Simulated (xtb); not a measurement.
# Geometry relaxation, with input and output: CH7Si2 (part 1 of 4)

The run: geometry relaxation of CH7Si2, multiplicity 2. Method and program: GFN2-xTB (xtb 6.7.1).

The geometry comes from this level: GFN2-xTB.

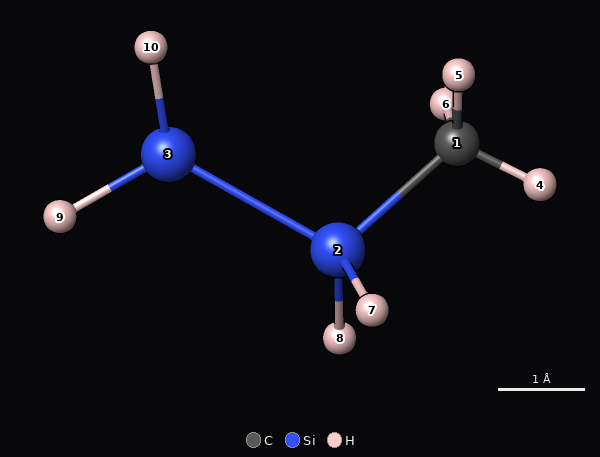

Fig. 1: The structure as given in the input (ball-and-stick view, seen on its broad side; atoms are numbered from 1 in the order of the input).

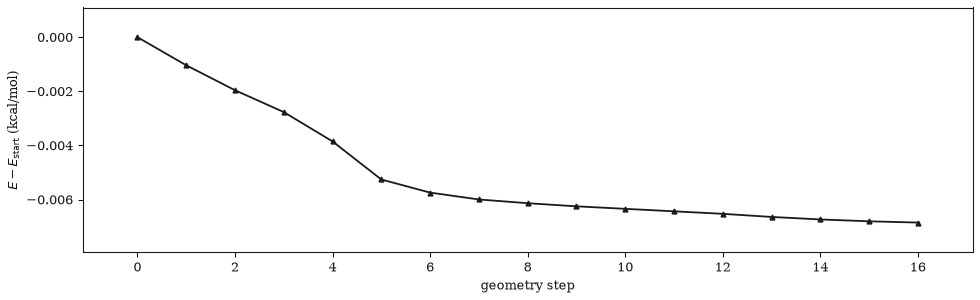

Fig. 2: Progress of the relaxation, step by step (steps are counted from 0).

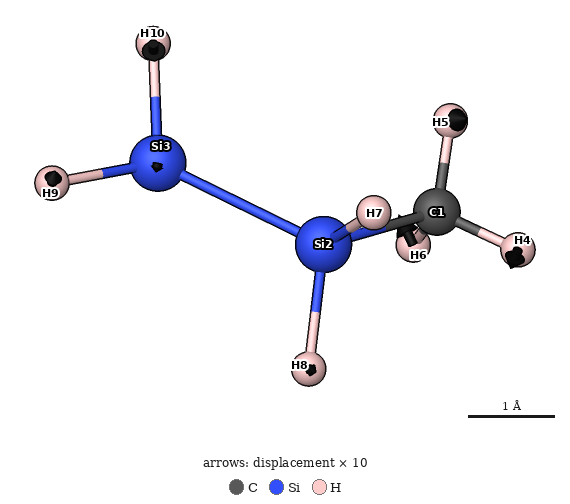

Fig. 3: The starting structure with the displacements as black arrows, magnified 10 times (ball-and-stick view, seen at a tilt). The two geometries are laid on each other by the best rigid fit. H6 moves most after the best rigid fit: 0.041 Å. By element the largest moves are H 0.041 Å, Si 0.012 Å, C 0.004 Å. After 16 geometry steps the energy has fallen by 0.01 kcal/mol. (Atoms are counted from 1 in the order of the input.)

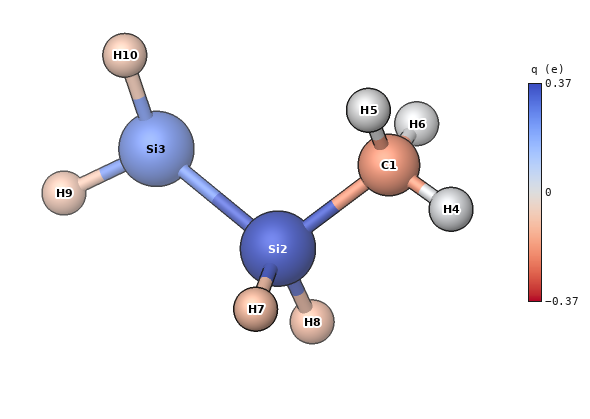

Fig. 4: Mulliken charges, as the colour of each atom (ball-and-stick view, seen at a tilt; atoms are numbered from 1 in the order of the input). By element: C −0.19, Si +0.26 to +0.35 and H −0.13 to +0.01 e.

The input and output of the run follow.

Input (start.xyz):
```
10

C     -0.97631000     0.74290000    -0.93245000
Si    -0.21728000    -0.76383000    -0.05445000
Si     1.33806000    -0.00580000     1.42075000
H     -1.73887000     0.43804000    -1.64306000
H     -0.22544000     1.30536000    -1.48033000
H     -1.44206000     1.42161000    -0.22368000
H      0.17475000    -1.70340000    -1.12751000
H     -1.28991000    -1.45279000     0.68490000
H      2.00288000    -0.93126000     2.34142000
H      2.37416000     0.94918000     1.01440000
```

File .CHRG:
```
0
```

File .UHF:
```
1
```

Run as:
```bash
xtb start.xyz --gfn 2 -o vtight --parallel 1 > start.out 2> xtb.err
```

The program's output:
```
* xtb version 6.7.1
   ID    Z sym.   atoms
    1    6 C      1
    2   14 Si     2, 3
    3    1 H      4-10

           -------------------------------------------------
          |                Calculation Setup                |
           -------------------------------------------------

          program call               : xtb start.xyz --gfn 2 -o vtight --parallel 1
          coordinate file            : start.xyz
          omp threads                :                     1

           -------------------------------------------------
          |                 G F N 2 - x T B                 |
           -------------------------------------------------

      * Hamiltonian:
        H0-scaling (s, p, d)           1.850000    2.230000    2.230000
        zeta-weighting                 0.500000
      * Dispersion:
        s8                             2.700000
        a1                             0.520000
        a2                             5.000000
        s9                             5.000000
      * Repulsion:
        kExp                           1.500000    1.000000
        rExp                           1.000000
      * Coulomb:
        alpha                          2.000000
        third order                    shell-resolved
        anisotropic                    true
        a3                             3.000000
        a5                             4.000000
        cn-shift                       1.200000
        cn-exp                         4.000000
        max-rad                        5.000000

          ...................................................
          :                      SETUP                      :
          :.................................................:
          :  # basis functions                  31          :
          :  # atomic orbitals                  29          :
          :  # shells                           15          :
          :  # electrons                        19          :
          :  max. iterations                   250          :
          :  Hamiltonian                  GFN2-xTB          :
          :  restarted?                      false          :
          :  GBSA solvation                  false          :
          :  PC potential                    false          :
          :  electronic temp.          300.0000000     K    :
          :  accuracy                    1.0000000          :
          :  -> integral cutoff          0.2500000E+02      :
          :  -> integral neglect         0.1000000E-07      :
          :  -> SCF convergence          0.1000000E-05 Eh   :
          :  -> wf. convergence          0.1000000E-03 e    :
          :  Broyden damping             0.4000000          :
          :  net charge                          0          :
          :  unpaired electrons                  1          :
          ...................................................

 iter      E             dE          RMSdq      gap      omega  full diag
   1     -9.1353569 -0.913536E+01  0.531E+00    2.60       0.0  T
   2     -9.1960324 -0.606755E-01  0.338E+00    2.18       1.0  T
   3     -9.1963454 -0.313003E-03  0.226E+00    2.42       1.0  T
   4     -9.2016276 -0.528225E-02  0.109E+00    2.26       1.0  T
   5     -9.2029191 -0.129143E-02  0.461E-01    2.31       1.0  T
   6     -9.2029262 -0.708919E-05  0.159E-01    2.31       1.0  T
   7     -9.2029455 -0.192959E-04  0.566E-02    2.33       1.0  T
   8     -9.2029510 -0.555246E-05  0.346E-02    2.32       1.0  T
   9     -9.2029526 -0.162680E-05  0.184E-02    2.32       1.7  T
  10     -9.2029537 -0.102884E-05  0.299E-03    2.32      10.6  T
  11     -9.2029537 -0.880343E-09  0.164E-03    2.32      19.3  T
  12     -9.2029537 -0.957236E-09  0.579E-04    2.32      54.6  T
  13     -9.2029537 -0.325763E-09  0.329E-04    2.32      96.0  T

   *** convergence criteria satisfied after 13 iterations ***

         #    Occupation            Energy/Eh            Energy/eV
      -------------------------------------------------------------
         1        2.0000           -0.7389531             -20.1079
       ...           ...                  ...                  ...
         4        2.0000           -0.4623442             -12.5810
         5        2.0000           -0.4606412             -12.5347
         6        2.0000           -0.4215951             -11.4722
         7        2.0000           -0.4158478             -11.3158
         8        2.0000           -0.3998187             -10.8796
         9        2.0000           -0.3722617             -10.1298
        10        1.0000           -0.2803108              -7.6276 (HOMO)
        11                         -0.1949055              -5.3036 (LUMO)
        12                         -0.1744570              -4.7472
        13                         -0.1659439              -4.5156
        14                         -0.1370484              -3.7293
        15                         -0.1329426              -3.6176
       ...                                ...                  ...
        29                          0.8812578              23.9802
      -------------------------------------------------------------
                  HL-Gap            0.0854054 Eh            2.3240 eV
             Fermi-level           -0.2819472 Eh           -7.6722 eV

 SCC (total)                   0 d,  0 h,  0 min,  0.012 sec
 SCC setup                      ...        0 min,  0.000 sec (  1.475%)
 Dispersion                     ...        0 min,  0.000 sec (  0.577%)
 classical contributions        ...        0 min,  0.000 sec (  0.214%)
 integral evaluation            ...        0 min,  0.002 sec ( 13.302%)
 iterations                     ...        0 min,  0.006 sec ( 54.616%)
 molecular gradient             ...        0 min,  0.003 sec ( 27.551%)
 printout                       ...        0 min,  0.000 sec (  2.104%)

         :::::::::::::::::::::::::::::::::::::::::::::::::::::
         ::                     SUMMARY                     ::
         :::::::::::::::::::::::::::::::::::::::::::::::::::::
         :: total energy              -9.094627746035 Eh    ::
         :: gradient norm              0.000672318856 Eh/a0 ::
         :: HOMO-LUMO gap              2.323998739578 eV    ::
         ::.................................................::
         :: SCC energy                -9.202948368321 Eh    ::
         :: -> isotropic ES            0.015435915597 Eh    ::
         :: -> anisotropic ES          0.001314149908 Eh    ::
         :: -> anisotropic XC          0.002925457834 Eh    ::
         :: -> dispersion             -0.005963810685 Eh    ::
         :: repulsion energy           0.108320622286 Eh    ::
         :: add. restraining           0.000000000000 Eh    ::
         :: total charge               0.000000000000 e     ::
         :::::::::::::::::::::::::::::::::::::::::::::::::::::

      -----------------------------------------------------------
     |                   =====================                   |
     |                        A N C O P T                        |
     |                   =====================                   |
     |               Approximate Normal Coordinate               |
     |                Rational Function Optimizer                |
      -----------------------------------------------------------
      -----------------------------------------------------------
     |                   =====================                   |
     |                        A N C O P T                        |
     |                   =====================                   |
     |               Approximate Normal Coordinate               |
     |                Rational Function Optimizer                |
      -----------------------------------------------------------

          ...................................................
          :                      SETUP                      :
          :.................................................:
          :   optimization level         verytight          :
          :   max. optcycles                   200          :
          :   ANC micro-cycles                  20          :
          :   degrees of freedom                24          :
          :.................................................:
          :   RF solver                   davidson          :
          :   write xtbopt.log                true          :
          :   linear?                        false          :
          :   energy convergence         0.1000000E-06 Eh   :
          :   grad. convergence          0.2000000E-03 Eh/α :
          :   maxmium RF displ.          1.0000000          :
          :   Hlow (freq-cutoff)         0.1000000E-01      :
          :   Hmax (freq-cutoff)         5.0000000          :
          :   S6 in model hess.         20.0000000          :
          ...................................................

generating ANC from exact Hessian ...
Using Lindh-Hessian (1995)
 Shifting diagonal of input Hessian by    1.0132347370261309E-002
 Lowest  eigenvalues of input Hessian
    0.010000    0.000000    0.000000    0.000000    0.000000    0.000000
    0.000000    0.011109    0.011577    0.013447    0.014080    0.015852
    0.020416    0.021278    0.026136    0.031847    0.047578    0.050664
 Highest eigenvalues
    0.482901    0.549506    0.561588    0.924187    1.083769    1.085553

........................................................................
.............................. CYCLE    1 ..............................
........................................................................

 iter      E             dE          RMSdq      gap      omega  full diag
   1     -9.2029537 -0.920295E+01  0.686E-05    2.32       0.0  T
   2     -9.2029537 -0.712852E-11  0.269E-05    2.32    1177.2  T
   3     -9.2029537 -0.578559E-11  0.273E-05    2.32    1157.4  T
     SCC iter.                  ...        0 min,  0.002 sec
     gradient                   ...        0 min,  0.003 sec
 * total energy  :    -9.0946277 Eh     change       -0.3250360E-09 Eh
   gradient norm :     0.0006710 Eh/α   predicted     0.0000000E+00 (-100.00%)
   displ. norm   :     0.0180313 α      lambda       -0.3482794E-05
   maximum displ.:     0.0103452 α      in ANC's #6, #10, #3, ...

........................................................................
.............................. CYCLE    2 ..............................
........................................................................

 iter      E             dE          RMSdq      gap      omega  full diag
   1     -9.2029621 -0.920296E+01  0.420E-02    2.32       0.0  T
   2     -9.2029624 -0.357774E-06  0.277E-02    2.32       1.1  T
   3     -9.2029621  0.381327E-06  0.175E-02    2.32       1.8  T
   4     -9.2029627 -0.659235E-06  0.481E-03    2.32       6.6  T
   5     -9.2029628 -0.337735E-07  0.278E-03    2.32      11.4  T
   6     -9.2029628 -0.228607E-08  0.949E-04    2.32      33.3  T
   7     -9.2029628 -0.574028E-09  0.515E-04    2.32      61.4  T
     SCC iter.                  ...        0 min,  0.004 sec
     gradient                   ...        0 min,  0.003 sec
 * total energy  :    -9.0946294 Eh     change       -0.1652837E-05 Eh
   gradient norm :     0.0006672 Eh/α   predicted    -0.1741717E-05 (   5.38%)
   displ. norm   :     0.0156048 α      lambda       -0.2206502E-05
   maximum displ.:     0.0076845 α      in ANC's #1, #5, #6, ...

........................................................................
.............................. CYCLE    3 ..............................
........................................................................

 iter      E             dE          RMSdq      gap      omega  full diag
   1     -9.2031922 -0.920319E+01  0.162E-02    2.32       0.0  T
   2     -9.2031922 -0.407487E-07  0.111E-02    2.32       2.9  T
   3     -9.2031922  0.222496E-07  0.386E-03    2.32       8.2  T
   4     -9.2031922 -0.273357E-07  0.175E-03    2.32      18.1  T
   5     -9.2031922 -0.424619E-08  0.101E-03    2.32      31.4  T
   6     -9.2031922 -0.145298E-08  0.304E-04    2.32     103.9  T
   7     -9.2031922 -0.379146E-10  0.184E-04    2.32     171.7  T
     SCC iter.                  ...        0 min,  0.004 sec
     gradient                   ...        0 min,  0.003 sec
 * total energy  :    -9.0946309 Eh     change       -0.1456868E-05 Eh
   gradient norm :     0.0003328 Eh/α   predicted    -0.1102610E-05 ( -24.32%)
   displ. norm   :     0.0164004 α      lambda       -0.1417297E-05
   maximum displ.:     0.0090859 α      in ANC's #1, #5, #3, ...

........................................................................
.............................. CYCLE    4 ..............................
........................................................................
```

The xtb run behind this (10 atoms in its input) needed 0.22 s of wall time on one thread of Intel Xeon at 2.7 GHz. The host was shared with other jobs, which can slow a run.
